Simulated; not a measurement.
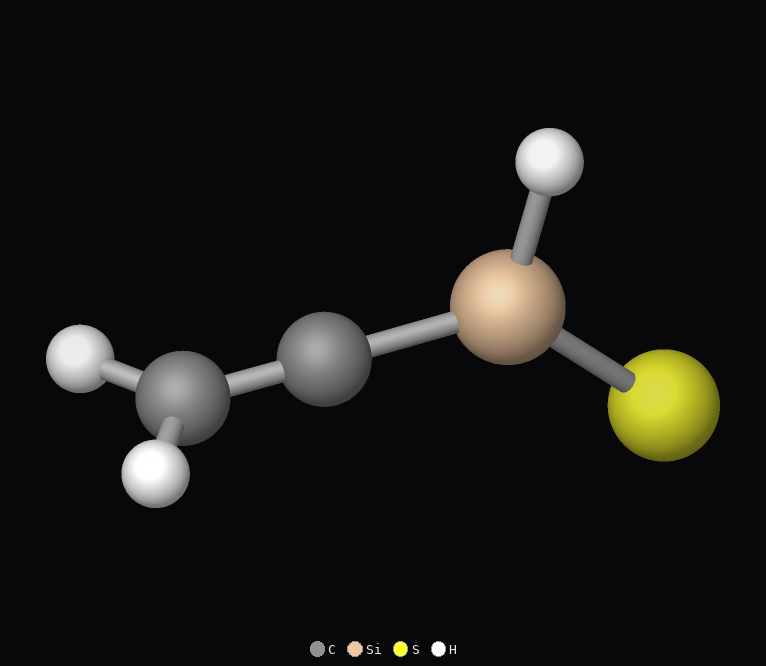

Charge −1, singlet. Computed geometry: PBE-D4/def2-SVPD optimisation. No frequency run is at hand to confirm it as a minimum. Method: RKS PBE-D4/def2-SVPD.

Computed properties:

The species is C2H3SSi(-).
- dispersion correction: −18.4 kJ/mol

The run behind this (7 atoms in its input) took 56 s of wall time on 2 threads of Arm Neoverse V2. The host was shared with other jobs. The program was a development build.
